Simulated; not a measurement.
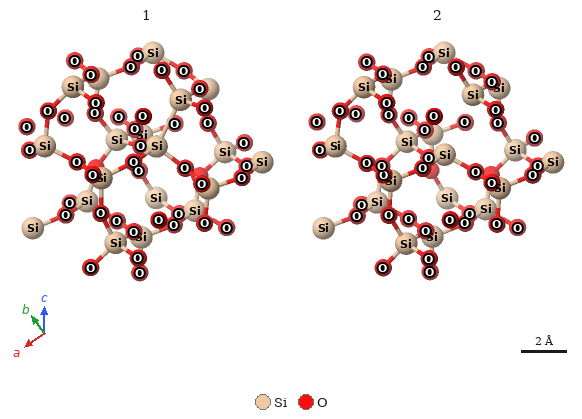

Two geometries of a defect cell of composition Si24O47, drawn at one scale. One is the start of a relaxation, the other its converged end. The picture is a ball-and-stick view of the atoms within 5.8 Å of the atom that moves most (axes of the cell of the calculation (origin shifted)), seen from a free direction.

Computed with DFT, PBEsol, PAW, plane waves. Settings: plane-wave cutoff 420 eV; k-point mesh 1 × 1 × 1; mesh shifted by (0.25, 0.25, 0.25); collinear spin; atoms relaxed in a fixed cell; force threshold 0.03 eV/Å; at most 80 steps.

### Which one is relaxed?

Structure 1 is the relaxed one. The largest move is that of an O atom, 0.56 Å along [−2 1 2]. Largest moves by element: O 0.56 Å, Si 0.43 Å. The lattice vectors keep their values. Some distances before and after: Si–Si 3.091 → 2.439 Å, O–Si 1.568 → 1.632 Å, O–Si 1.678 → 1.618 Å, O–Si 1.575 → 1.618 Å. New bonds form, among them: Si–Si (3.09 → 2.44 Å). Among the angles between lasting bonds that change: Si–O–Si 141.6° → 158.4°, Si–O–Si 144.4° → 159.5°, Si–O–Si 146.1° → 158.3°. After 7 geometry steps the energy has fallen by 2.138 eV per cell of the calculation. The largest force component goes from 3 to 0.013 eV/Å. The program noted that the starting moments weren't kept. Cost: 6.2 s on 1 × NVIDIA GB200 with 8 threads of Arm Neoverse-V2, peak memory 1.8 GiB.
